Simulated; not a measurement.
**A two-dimensional sheet of ZnSe of the honeycomb type: a line through a two-coordinate scan**

Aim: follow the energy of a two-dimensional sheet of ZnSe of the honeycomb type (2 atoms in the cell) along one coordinate, lattice constant a of the sheet (both vectors scaled alike), with the other held at buckling: height of Zn1 above Se2 = 0.714 Å.

Computed with an electronic-structure code (DFT PBE+D3(BJ), scalar-relativistic, plane waves, PAW, unless a step's input says otherwise).

29 further runs of the same task are left out: 29 set aside as unsound or not needed.

**1. The structure to begin with**

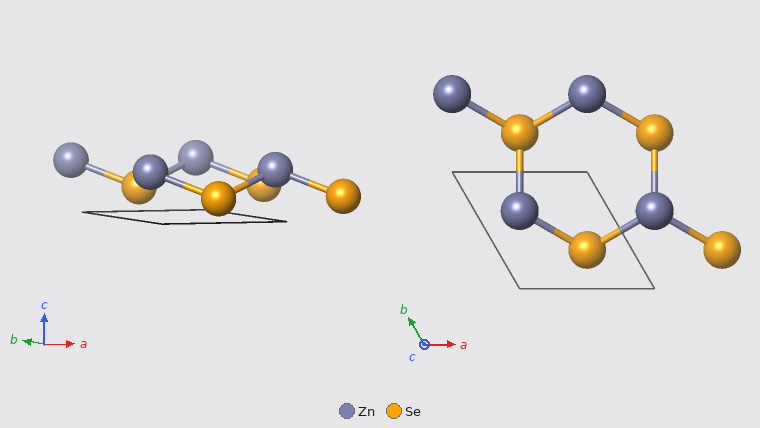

Start, viewed from the side (left, normal up) and from above (right); zinc blue, selenium orange; 2×2 surface cells, with atoms on the cell's edges repeated; the outline under the slab is one cell, and the vacuum is left out.

As a file:

```
Zn Se
1.0
     3.81100    0.00000    0.00000
    -1.90550    3.30042    0.00000
     0.00000    0.00000   28.00000
Zn Se
1 1
Cartesian
  0.0000 2.2003 14.3570
  1.9055 1.1001 13.6430
```

This is the geometry of the first run shown, built on a cell relaxed beforehand with the same method.

**2. Plan of the line**

Atoms count from 1 in the order of the input.

The lattice constant and the buckling of a sheet are varied, nothing relaxed.

First coordinate, lattice constant a of the sheet (both vectors scaled alike): 8 values from 3.811 to 4.269 Å. Second coordinate, buckling: height of Zn1 above Se2: 8 values from 0.000 to 1.000 Å.

Nothing else is relaxed. Points are written as (first, second).

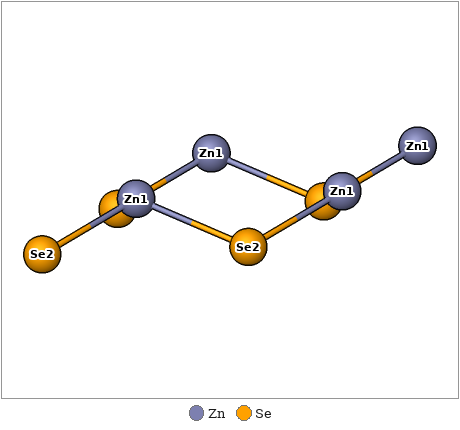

The geometry at (3.811 Å, 0.714 Å).

**3. The run at (3.811 Å, 0.714 Å)**

The sheet is isolated along c: the input cuts the Coulomb interaction between periodic copies.

input.yaml

```yaml
crystal:
  lattice:
    - [3.811, 0.0, 0.0]
    - [-1.9055, 3.3004228138, 0.0]
    - [0.0, 0.0, 28.0]
  atoms:
    - { symbol: Zn, position: [0.3333333333, 0.6666666667, 0.51275] }
    - { symbol: Se, position: [0.6666666667, 0.3333333333, 0.48725] }
  periodic: [true, true, false]
basis:
  ecutwfc: 420
kpoints:
  mp_grid: { grid: [9, 9, 1] }
hamiltonian:
  xc: pbe
  pseudopotentials: { kind: paw, paw: { folder: soft_1 } }
  dispersion: d3bj
scf:
  occupations: { method: gaussian, width: 0.02 }
output:
  forces: true
  stress: true
  eigenvalues: true
```

Run with:

```sh
dft run input.yaml --threads 1 --pin off --max-ram 3072MiB --backend cpu --events-out ev --progress --plain --runs-dir out
```

What it wrote:

```text
Warning: RAYON_NUM_THREADS=1 ignored (pool sized by the plan → 1); use --threads N
Engine: dft, x86_64-unknown-linux-gnu
Pseudopotentials: kind: paw
Pseudopotential: Zn, paw, valence charge 12, recommended cutoff 420 eV (normal), <dir>
Pseudopotential: Se, paw, valence charge 16, recommended cutoff 420 eV (normal), <dir>
Functional definition: PBE
  parameter kappa = 0.804
  parameter beta = 0.06672455060314922
  exchange = pbe_x(kappa = kappa, mu = beta*pi^2/3)
  correlation = pbe_c(beta = beta)
Crystal: 2 atoms, lattice volume = 352.182 Å³
Basis set: ecut = 420 eV, 6921 PW (Γ), exchange–correlation on 54×54×384 points (8 copies of the dense FFT grid, shifted against one another)
Bands: 18, of which v1, the nominal top of the filled ones, is band 14 counted from 1 (13 counted from 0)
Symmetry: 6 space group operations
Space group: P3m1 (ITA 156), of the structure as read, at distance tolerance 7.1e-5 Å
k-points: 12 of 81 (time reversal used)
Non-local potential: Zn, projectors of the file, l = 0: 2, l = 1: 2, l = 2: 3, l = 3: 1
Non-local potential: Se, projectors of the file, l = 0: 2, l = 1: 2, l = 2: 3, l = 3: 1
PAW form: soft (Blöchl's): semilocal exchange-correlation on the pseudo side does not see the compensation charge
PAW one-centre angular grid: Zn, 590 points (default); XC on 64 Gauss nodes
PAW one-centre angular grid: Se, 590 points (default); XC on 64 Gauss nodes
Initial density: superposition of atomic densities (neutral atoms: chi_scale 0, normalization atom)
Initial wavefunctions: pseudopotential atomic-orbital guess
Functional: x = pbe(κ = 0.804, μ = 0.2195149727645171), c = pbe(β = 0.06672455060314922)
SCF iter   1: F=—  HF=-8789.627925 eV  |F-HF|=—  |Δ(HF+E_count)|=         —  Δρ=1.54e-2  dr2=1.98e0  ethr=3.10e-3  ⟨swp⟩=10.9  Hψ=1669  notcnv=0
preconditioner: auto → none  [insulator: Δε(μ)=2.571 eV  Ē_g=10.726 eV  σ=0.020 eV  W_gap=1.00  n_scr=14 (ndim 8)  ℏωp=8.4 eV  f_vac=0.824  D(μ)=0.00/eV (n_scr^D=0)  ε∞_Penn≈1.6]
SCF iter   2: F=—  HF=-8789.564060 eV  |F-HF|=—  |Δ(HF+E_count)|=   6.39e-2  Δρ=1.34e-2  dr2=2.37e0  ethr=3.10e-3  ⟨swp⟩=5.1  Hψ=638  notcnv=0  defer=1
SCF iter   3: F=—  HF=-8789.134757 eV  |F-HF|=—  |Δ(HF+E_count)|=   4.29e-1  Δρ=4.72e-3  dr2=1.26e-1  ethr=3.10e-3  ⟨swp⟩=4.2  Hψ=552  notcnv=0
SCF iter   4: F=—  HF=-8789.111550 eV  |F-HF|=—  |Δ(HF+E_count)|=   2.32e-2  Δρ=1.90e-3  dr2=1.01e-2  ethr=4.50e-4  ⟨swp⟩=3.8  Hψ=520  notcnv=0
SCF iter   5: F=—  HF=-8789.110833 eV  |F-HF|=—  |Δ(HF+E_count)|=   7.17e-4  Δρ=8.98e-4  dr2=1.56e-3  ethr=3.61e-5  ⟨swp⟩=3.0  Hψ=449  notcnv=0
SCF iter   6: F=—  HF=-8789.110896 eV  |F-HF|=—  |Δ(HF+E_count)|=   6.26e-5  Δρ=1.57e-4  dr2=3.87e-5  ethr=5.58e-6  ⟨swp⟩=2.8  Hψ=441  notcnv=0
SCF iter   7: F=—  HF=-8789.110933 eV  |F-HF|=—  |Δ(HF+E_count)|=   3.70e-5  Δρ=8.03e-5  dr2=1.11e-5  ethr=1.38e-7  ⟨swp⟩=2.7  Hψ=366  notcnv=0
SCF iter   8: F=—  HF=-8789.110933 eV  |F-HF|=—  |Δ(HF+E_count)|=   4.03e-7  Δρ=1.17e-5  dr2=1.01e-6  ethr=3.95e-8  ⟨swp⟩=2.3  Hψ=348  notcnv=0
SCF iter   9: F=-8789.110933 eV  HF=-8789.110933 eV  |F-HF|=2.34e-9  |Δ(HF+E_count)|=   2.65e-7  Δρ=1.20e-6  dr2=4.39e-9  ethr=3.57e-10  ⟨swp⟩=9.0  Hψ=1549  notcnv=0
SCF 1 converged in 9 iterations: F = -8789.110933 eV  dr2 = 4.39e-9
SCF converged after 9 iterations
Free energy (F): -8789.110933 eV
Harris-Foulkes:  -8789.110933 eV  (|F-HF|=2.34e-9)
Internal energy: -8789.110933 eV  (E = F + TS)
E sigma→0 (E₀):  -8789.110933 eV
Fermi energy:    -3.854332 eV
--- Per-component energies (eV) ---
  E_band       = -709.083635
  E_kinetic    = 259.593950
  E_local      = -40271.628226  (includes V_loc(G=0)·N_el)
  E_nonlocal   = 465.160728
  E_hartree    = 19793.395392
  E_xc         = -163.719228
  E_vxc        = -141.519733  (∫ρ·V_xc dr)
  E_paw        = -4027.432075  (= ΣΔE_a)
  E_vpaw       = -607.483394  (= ΣTr[D̂ρ^β])
  E_aug_tail   = -0.000626  (compensation charges beyond the density's cutoff)
  E_ewald      = 15155.832438
  E_disp       = -0.313287  (pairwise vdW)
  E_smearing   = -0.000000  (= −TS)
  E_closure    = -0.000000  (closes the sum)
  Σ components = -8789.110933   (vs F -8789.110933, Δ=0.00e0)
--- Forces (eV/Å), atoms counted from 1 ---
  atom   1  Zn     0.00000000    -0.00000000    -0.18518219
  atom   2  Se     0.00000000     0.00000000     0.18518090
  max |Σ_I F_I| component: 1.29e-6 eV/Å
--- 2D stress c σ (N/m, compression-positive) ---
        3.628897       0.000000       0.000000
        0.000000       3.628897       0.000000
        0.000000       0.000000       0.000000
  P = ½ c Tr σ = 3.6289 N/m
--- Band table (eV; the first three rows and the last of 12) ---
  k-point 0: bands = ["-51.6650", "-51.6650", "-51.6423", "-51.6423", "-51.6384", "-18.0144", "-11.7553", "-11.7553", "-11.4086", "-11.3189", "-11.3189", "-7.7791", "-4.8670", "-4.8670", "-2.8418", "-1.1973 (-1.1983°)", "-0.4118", "0.3130"]
  k-point 1: bands = ["-51.6650", "-51.6649", "-51.6423", "-51.6423", "-51.6383", "-17.9329", "-11.7561", "-11.7327", "-11.4053", "-11.3176", "-11.3173", "-7.6949", "-5.7394", "-5.0881", "-2.4967 (-2.4967°)", "-0.7644 (-0.7711°)", "-0.1774", "0.5185"]
  k-point 2: bands = ["-51.6651", "-51.6647", "-51.6424", "-51.6423", "-51.6382", "-17.7140", "-11.7412", "-11.6762", "-11.4051", "-11.3102", "-11.2984", "-7.7849", "-6.8196", "-5.5800", "-2.1462", "-0.3430 (-0.3449°)", "0.1554", "0.7800"]
  k-point 11: bands = ["-51.6650", "-51.6647", "-51.6425", "-51.6424", "-51.6379", "-17.1062", "-11.5994", "-11.4405", "-11.3967", "-11.3305", "-10.9261", "-9.7064", "-8.1661", "-5.9112", "-2.0783", "0.7282", "2.2478", "2.9860"]
  ° read free of the cell's end (the report's vacuum.weakly_bound_levels)
```

Wall time 6.3 s (1 thread of Intel Xeon Platinum 8488C (Sapphire Rapids), shared host); peak memory 0.52 GiB.

Read from this run: gap on the mesh 2.03 eV; ionisation potential 4.11 eV (top face), 5.62 eV (bottom face); electron affinity 2.08 eV (top face), 3.60 eV (bottom face).

**4. The run at (3.877 Å, 0.714 Å)**

input.yaml: that of step 3 with these lines changed.

```diff
@@ -2,4 +2,4 @@
   lattice:
-    - [3.811, 0.0, 0.0]
-    - [-1.9055, 3.3004228138, 0.0]
+    - [3.877, 0.0, 0.0]
+    - [-1.9385, 3.3575804905, 0.0]
     - [0.0, 0.0, 28.0]
```

Run with:

```sh
dft run input.yaml --threads 1 --pin off --max-ram 3072MiB --backend cpu --events-out ev --progress --plain --runs-dir out
```

What it wrote, shortened:

```text
Warning: RAYON_NUM_THREADS=1 ignored (pool sized by the plan → 1); use --threads N
[...]
[... 4 set-up lines as earlier in the session ...]
[...]
Crystal: 2 atoms, lattice volume = 364.486 Å³
Basis set: ecut = 420 eV, 7173 PW (Γ), exchange–correlation on 54×54×384 points (8 copies of the dense FFT grid, shifted against one another)
Bands: 18, of which v1, the nominal top of the filled ones, is band 14 counted from 1 (13 counted from 0)
[... 2 set-up lines as earlier in the session ...]
k-points: 12 of 81 (time reversal used)
[...]
SCF iter   1: F=—  HF=-8789.695379 eV  |F-HF|=—  |Δ(HF+E_count)|=         —  Δρ=1.48e-2  dr2=1.98e0  ethr=3.10e-3  ⟨swp⟩=10.5  Hψ=1590  notcnv=0
[...]
SCF iter   9: F=-8789.186611 eV  HF=-8789.186611 eV  |F-HF|=8.63e-9  |Δ(HF+E_count)|=   4.28e-7  Δρ=1.38e-6  dr2=1.41e-8  ethr=3.57e-10  ⟨swp⟩=9.2  Hψ=1510  notcnv=0
[...]
SCF converged after 9 iterations
Free energy (F): -8789.186611 eV
[...]
E sigma→0 (E₀):  -8789.186611 eV
Fermi energy:    -4.012901 eV
[...]
--- Forces (eV/Å), atoms counted from 1 ---
  atom   1  Zn    -0.00000000    -0.00000000    -0.40139225
  atom   2  Se     0.00000000     0.00000000     0.40141121
[...]
--- 2D stress c σ (N/m, compression-positive) ---
        1.945347       0.000000       0.000000
        0.000000       1.945347       0.000000
        0.000000       0.000000       0.000000
  P = ½ c Tr σ = 1.9453 N/m
--- Band table (eV; the first three rows and the last of 12) ---
  k-point 0: bands = ["-51.7084", "-51.7084", "-51.6817", "-51.6817", "-51.6760", "-17.8727", "-11.7087", "-11.7087", "-11.3989", "-11.3215", "-11.3215", "-7.7037", "-5.0253", "-5.0253", "-3.0007", "-1.3271 (-1.3275°)", "-0.4254", "0.3087"]
[...]
  ° read free of the cell's end (the report's vacuum.weakly_bound_levels)
```

It took 6.6 s on 1 thread of Intel Xeon Platinum 8488C (Sapphire Rapids), shared host; peak memory 0.53 GiB.

This gives gap on the mesh 2.02 eV; ionisation potential 4.28 eV (top face), 5.77 eV (bottom face); electron affinity 2.25 eV (top face), 3.75 eV (bottom face).

(Continued in part 2 of 2.)
